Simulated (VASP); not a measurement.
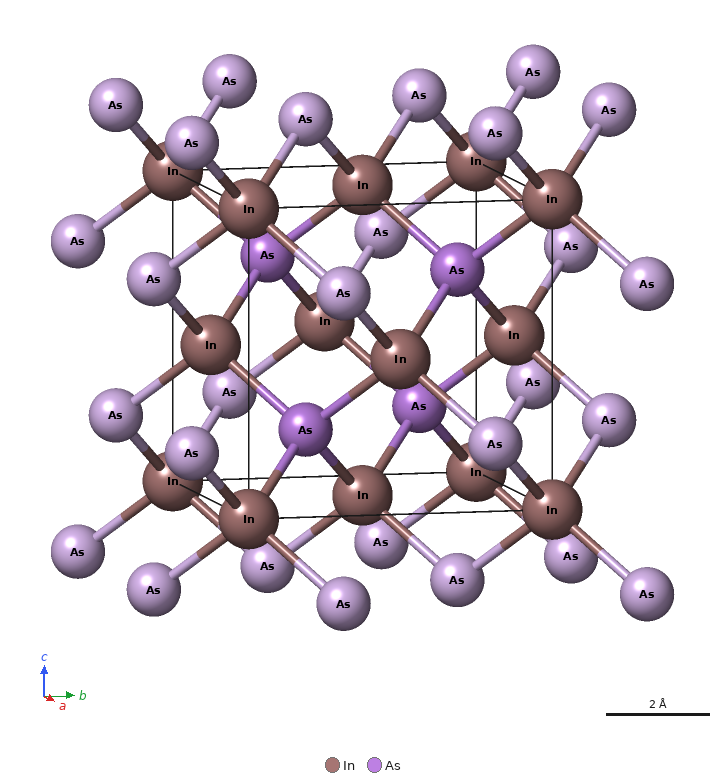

The input geometry (ball-and-stick view of the cell 4 times as large as that of the calculation, set on its symmetry axes, seen slightly off an axis; neighbours outside the cell are drawn fainter). Near neighbours in the crystal (not all of them lie inside the picture): In has 4 As at 2.64 Å; As has 4 In at 2.64 Å.

# Run report: InAs, phonon calculation (part 1 of 2)

The run: phonon calculation of InAs (F-43m, 2 atoms in the cell). Method and program: Kohn-Sham DFT of a periodic cell, LDA, VASP PAW LDA potentials, recommended, no spin polarisation (VASP 6.6.1).

The structure was built on a prototype by a generator; it need not be a known phase.

**OSZICAR**
```
N       E                     dE             d eps       ncg     rms          rms(c)
DAV:   1     0.114453155308E+03    0.11445E+03   -0.83765E+03  2312   0.120E+03
DAV:   2    -0.126811823307E+01   -0.11572E+03   -0.11090E+03  2568   0.296E+02
DAV:   3    -0.910577470643E+01   -0.78377E+01   -0.77968E+01  2960   0.761E+01
DAV:   4    -0.931294697587E+01   -0.20717E+00   -0.20710E+00  2848   0.138E+01
DAV:   5    -0.932224151843E+01   -0.92945E-02   -0.92943E-02  3416   0.251E+00    0.448E+00
RMM:   6    -0.905878530303E+01    0.26346E+00   -0.25015E-01  2314   0.458E+00    0.237E+00
RMM:   7    -0.902338688341E+01    0.35398E-01   -0.11960E-01  2304   0.187E+00    0.754E-01
RMM:   8    -0.901883985731E+01    0.45470E-02   -0.12771E-02  2445   0.157E+00    0.132E-01
RMM:   9    -0.901909816828E+01   -0.25831E-03   -0.54721E-03  2452   0.659E-01    0.114E-01
RMM:  10    -0.901921446033E+01   -0.11629E-03   -0.15466E-03  2883   0.406E-01    0.881E-02
RMM:  11    -0.901925189637E+01   -0.37436E-04   -0.25699E-04  2779   0.125E-01    0.204E-02
RMM:  12    -0.901925096499E+01    0.93138E-06   -0.41504E-05  2674   0.607E-02    0.130E-02
RMM:  13    -0.901925060868E+01    0.35631E-06   -0.18783E-05  2849   0.315E-02    0.162E-02
RMM:  14    -0.901925110557E+01   -0.49689E-06   -0.36264E-06  3106   0.126E-02    0.157E-02
RMM:  15    -0.901925120674E+01   -0.10117E-06   -0.51927E-07  2893   0.464E-03    0.139E-02
RMM:  16    -0.901925078335E+01    0.42339E-06   -0.61269E-07  2300   0.394E-03    0.413E-03
RMM:  17    -0.901925078608E+01   -0.27248E-08   -0.16093E-07  2553   0.308E-03    0.101E-03
RMM:  18    -0.901925078613E+01   -0.57071E-10   -0.31043E-08  1939   0.144E-03
   1 F= -.90192508E+01 E0= -.90192419E+01  d E =-.178544E-04
 Linear response reoptimize wavefunctions
DAV:   1    -0.901925078368E+01    0.24588E-08   -0.14308E-08  2472   0.918E-04
DAV:   2    -0.901925078372E+01   -0.44338E-10   -0.39371E-10  1824   0.131E-04
 Linear response DOF=           2
 Linear response progress:
  Degree of freedom:   1/  2
       N       E                     dE             d eps       ncg     rms          rms(c)
RMM:   1    -0.235662752768E+00   -0.23566E+00   -0.98855E-02 11918   0.457E+00
RMM:   2    -0.238085079986E+00   -0.24223E-02   -0.12447E-02 15351   0.959E-01    0.782E-02
RMM:   3    -0.238040397064E+00    0.44683E-04   -0.14166E-03 16653   0.296E-01    0.373E-02
RMM:   4    -0.237846051067E+00    0.19435E-03   -0.96069E-05 17238   0.989E-02    0.199E-02
RMM:   5    -0.237797245475E+00    0.48806E-04    0.72787E-06 17903   0.362E-02    0.776E-03
RMM:   6    -0.237795711599E+00    0.15339E-05    0.30382E-05 17783   0.119E-02    0.195E-03
RMM:   7    -0.237807234157E+00   -0.11523E-04    0.18143E-05 18327   0.364E-03    0.699E-04
RMM:   8    -0.237807908614E+00   -0.67446E-06    0.87595E-06 18143   0.157E-03    0.510E-04
RMM:   9    -0.237808317427E+00   -0.40881E-06    0.37794E-06 17550   0.728E-04    0.865E-05
RMM:  10    -0.237808099360E+00    0.21807E-06    0.14503E-06 18641   0.354E-04    0.585E-05
RMM:  11    -0.237808034772E+00    0.64588E-07    0.12030E-06 18433   0.231E-04    0.326E-05
RMM:  12    -0.237808015313E+00    0.19458E-07    0.45908E-07 18782   0.170E-04    0.288E-05
RMM:  13    -0.237808002899E+00    0.12414E-07    0.43580E-07 18255   0.152E-04    0.639E-06
RMM:  14    -0.237808005377E+00   -0.24776E-08    0.14611E-07 19514   0.136E-04    0.312E-06
RMM:  15    -0.237808000721E+00    0.46553E-08    0.95666E-08 19125   0.131E-04    0.245E-06
 Linear response progress:
  Degree of freedom:   2/  2
       N       E                     dE             d eps       ncg     rms          rms(c)
RMM:   1    -0.474241318234E-01   -0.47424E-01    0.65375E-02 18925   0.142E+00
RMM:   2    -0.452791596437E-01    0.21450E-02    0.17689E-03 14367   0.519E-01    0.105E-01
RMM:   3    -0.459455443749E-01   -0.66638E-03   -0.18402E-03 16767   0.220E-01    0.450E-02
RMM:   4    -0.460977118363E-01   -0.15217E-03   -0.12918E-04 17155   0.749E-02    0.103E-02
RMM:   5    -0.461254786000E-01   -0.27767E-04   -0.11466E-05 17591   0.273E-02    0.476E-03
RMM:   6    -0.461116347708E-01    0.13844E-04   -0.50904E-07 17223   0.733E-03    0.168E-03
RMM:   7    -0.461092460855E-01    0.23887E-05   -0.28314E-07 18593   0.244E-03    0.104E-03
RMM:   8    -0.461096358099E-01   -0.38972E-06   -0.75981E-08 18093   0.104E-03    0.580E-04
RMM:   9    -0.461103315392E-01   -0.69573E-06   -0.70657E-08 17780   0.364E-04    0.740E-05
RMM:  10    -0.461104021200E-01   -0.70581E-07    0.61065E-08 18854   0.160E-04    0.537E-05
RMM:  11    -0.461103956854E-01    0.64346E-08   -0.76925E-08 19199   0.853E-05    0.127E-05
 Linear response finished
```

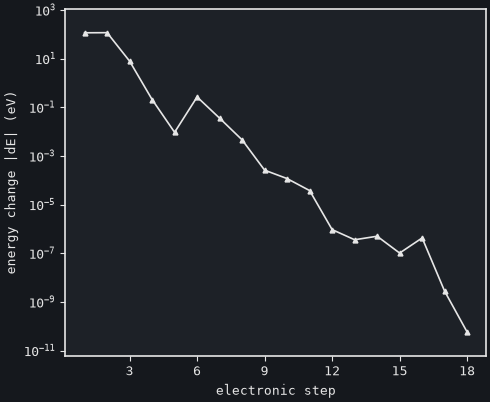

Convergence of the self-consistent field: energy change |dE| against the electronic step. It takes 18 electronic steps. The density is held fixed in the first few steps, and dE rises again when its update begins.

**Parts of OUTCAR**
```
SYSTEM = InAs
   PREC = Accurate
   ENCUT = 520
   EDIFF = 1E-8
   ISMEAR = 0
   LREAL = .False.
   LASPH = .True.
   NELM = 60
   ISIF = 2
   GGA = CA
   IBRION = 8
   NSW = 1

 ion  position               nearest neighbor table
   1  0.000  0.000  0.000-   2 2.64   2 2.64   2 2.64   2 2.64
   2  0.250  0.250  0.250-   1 2.64   1 2.64   1 2.64   1 2.64

  LATTYP: Found a face centered cubic cell.
 ALAT       =     6.0981203746

  Lattice vectors:

 A1 = (   0.0000000000,   3.0490601873,   3.0490601873)
 A2 = (   3.0490601873,   0.0000000000,   3.0490601873)
 A3 = (   3.0490601873,   3.0490601873,   0.0000000000)

Analysis of symmetry for initial positions (statically):
=====================================================================
 Subroutine PRICEL returns:
 Original cell was already a primitive cell.

 Routine SETGRP: Setting up the symmetry group for a
 face centered cubic supercell.

 Subroutine GETGRP returns: Found 24 space group operations
 (whereof 24 operations were pure point group operations)
 out of a pool of 48 trial point group operations.

The static configuration has the point symmetry T_d .

Analysis of symmetry for dynamics (positions and initial velocities):
=====================================================================
 Subroutine PRICEL returns:
 Original cell was already a primitive cell.

 Routine SETGRP: Setting up the symmetry group for a
 face centered cubic supercell.

 Subroutine GETGRP returns: Found 24 space group operations
 (whereof 24 operations were pure point group operations)
 out of a pool of 48 trial point group operations.

The dynamic configuration has the point symmetry T_d .

 Subroutine INISYM returns: Found 24 space group operations
 (whereof 24 operations are pure point group operations),
 and found     1 'primitive' translations

----------------------------------------------------------------------------------------

                                     Primitive cell

  volume of cell :      56.6928

  direct lattice vectors                    reciprocal lattice vectors
     0.000000000  3.049060187  3.049060187    -0.163984956  0.163984956  0.163984956
     3.049060187  0.000000000  3.049060187     0.163984956 -0.163984956  0.163984956
     3.049060187  3.049060187  0.000000000     0.163984956  0.163984956 -0.163984956

  length of vectors
     4.312022269  4.312022269  4.312022269     0.284030275  0.284030275  0.284030275

  position of ions in fractional coordinates (direct lattice)
     0.000000000  0.000000000  0.000000000
     0.250000000  0.250000000  0.250000000

  ion indices of the primitive-cell ions
   primitive index   ion index
                 1           1
                 2           2

----------------------------------------------------------------------------------------

 KPOINTS: regular mesh

Automatic generation of k-mesh.
 Grid dimensions read from file:
 generate k-points for:   12   12   12

 Generating k-lattice:

  Cartesian coordinates                     Fractional coordinates (reciprocal lattice)
    -0.013665413  0.013665413  0.013665413     0.083333333  0.000000000  0.000000000
     0.013665413 -0.013665413  0.013665413     0.000000000  0.083333333  0.000000000
     0.013665413  0.013665413 -0.013665413     0.000000000  0.000000000  0.083333333

  Length of vectors
     0.023669190  0.023669190  0.023669190

  Shift w.r.t. Gamma in fractional coordinates (k-lattice)
     0.000000000  0.000000000  0.000000000

 Subroutine IBZKPT returns following result:
 ===========================================

 Found     72 irreducible k-points:

 Following reciprocal coordinates:
            Coordinates               Weight
  0.000000  0.000000  0.000000      1.000000
  0.083333  0.000000  0.000000      8.000000
  0.166667  0.000000  0.000000      8.000000
  0.250000  0.000000  0.000000      8.000000
  0.333333  0.000000  0.000000      8.000000
  0.416667  0.000000  0.000000      8.000000
  0.500000  0.000000  0.000000      4.000000
  0.083333  0.083333  0.000000      6.000000
  0.166667  0.083333  0.000000     24.000000
  0.250000  0.083333  0.000000     24.000000
  0.333333  0.083333  0.000000     24.000000
  0.416667  0.083333  0.000000     24.000000
  0.500000  0.083333  0.000000     24.000000
 -0.416667  0.083333  0.000000     24.000000
 -0.333333  0.083333  0.000000     24.000000
 -0.250000  0.083333  0.000000     24.000000
 -0.166667  0.083333  0.000000     24.000000
 -0.083333  0.083333  0.000000     12.000000
  0.166667  0.166667  0.000000      6.000000
  0.250000  0.166667  0.000000     24.000000
  0.333333  0.166667  0.000000     24.000000
  0.416667  0.166667  0.000000     24.000000
  0.500000  0.166667  0.000000     24.000000
 -0.416667  0.166667  0.000000     24.000000
 [... further k-points ...]
   k-points           NKPTS =     72   k-points in BZ     NKDIM =     72   number of bands    NBANDS=     16
   number of dos      NEDOS =    301   number of ions     NIONS =      2
   total plane-waves  NPLWV =  32768
   dimension x,y,z NGX =    32 NGY =   32 NGZ =   32
   dimension x,y,z NGXF=    64 NGYF=   64 NGZF=   64
   ions per type =               1   1
   NGX,Y,Z   is equivalent  to a cutoff of  12.34, 12.34, 12.34 a.u.
   NGXF,Y,Z  is equivalent  to a cutoff of  24.67, 24.67, 24.67 a.u.
 SYSTEM =  InAs
   PREC   = accura    normal or accurate (medium, high low for compatibility)
   ISTART =      0    job   : 0-new  1-cont  2-samecut
   ICHARG =      2    charge: 1-file 2-atom 10-const
   ISPIN  =      1    spin polarized calculation?
   LNONCOLLINEAR =      F non collinear calculations
   LSORBIT =      F    spin-orbit coupling
   LASPH  =      T    aspherical Exc in radial PAW
   ENCUT  =  520.0 eV  38.22 Ry    6.18 a.u.   8.02  8.02  8.02*2*pi/ulx,y,z
   NELM   =     60;   NELMIN=  2; NELMDL= -5     # of ELM steps
   EDIFF  = 0.1E-07   stopping-criterion for ELM
   LREAL  =      F    real-space projection
   EDIFFG = 0.1E-06   stopping-criterion for IOM
   NSW    =      1    number of steps for IOM
   IBRION =      8    ionic relax: 0-MD 1-quasi-New 2-CG
   NFREE  =      0    steps in history (QN), initial steepest desc. (CG)
   ISIF   =      2    stress and relaxation
   ISYM   =      2    0-nonsym 1-usesym 2-fastsym
   POTIM  = 0.5000    time-step for ionic-motion
   TEBEG  =    0.0;   TEEND  =   0.0 temperature during run
   PSTRESS=    0.0 pullay stress
   NELECT =      18.0000    total number of electrons
   NUPDOWN=      -1.0000    fix difference up-down
   EMIN   =  10.00;   EMAX   =-10.00  energy-range for DOS
   EFERMI =   0.00;   METHOD = LEGACY
   ISMEAR =     0;   SIGMA  =   0.02  broadening in eV -4-tet -1-fermi 0-gaus
   EFERMI_NEDOS =   21; number of points for ismear=-14 and -15
   IALGO  =     68    algorithm
   IMIX   =      4    mixing-type and parameters
     AMIX     =   0.40;   BMIX     =  1.00
     AMIX_MAG =   1.60;   BMIX_MAG =  1.00
  volume/ion in A,a.u.               =      28.35       191.29
  Fermi-wavevector in a.u.,A,eV,Ry     =   1.116837  2.110515 16.970876  1.247324
  Thomas-Fermi vector in A             =   2.253454
   LORBIT       =      0    0 simple, 1 ext, 2 COOP (PROOUT), +10 PAW based schemes
   GGA     = CA    functional components
   LHFCALC =     F    Hartree Fock is set to
   AEXX    =    0.0000 exact exchange contribution
   IVDW    =     0    specifies the selected vdW correction
   LEPSILON=     F    determine dielectric tensor
   LRPA    =     F    only Hartree local field effects (RPA)
 non-spin polarized calculation
 RMM-DIIS sequential band-by-band and
 Gauss-broadening in eV      SIGMA  =   0.02
  energy-cutoff  :      520.00
  volume of cell :       56.69
 maximum number of plane-waves:      1546
   NGX = 17   NGY = 17   NGZ = 17

--------------------------------------- Ionic step        1  -------------------------------------------

 number of electron      17.9999994 magnetization
```

Time and hardware: the LDA phonon run behind this needed 4.3 min (wall time) on one MPI rank of Intel Xeon Platinum 8559C (Emerald Rapids). Launch command: `mpirun -np 1 vasp_std > vasp.out`. The host was shared with other jobs.
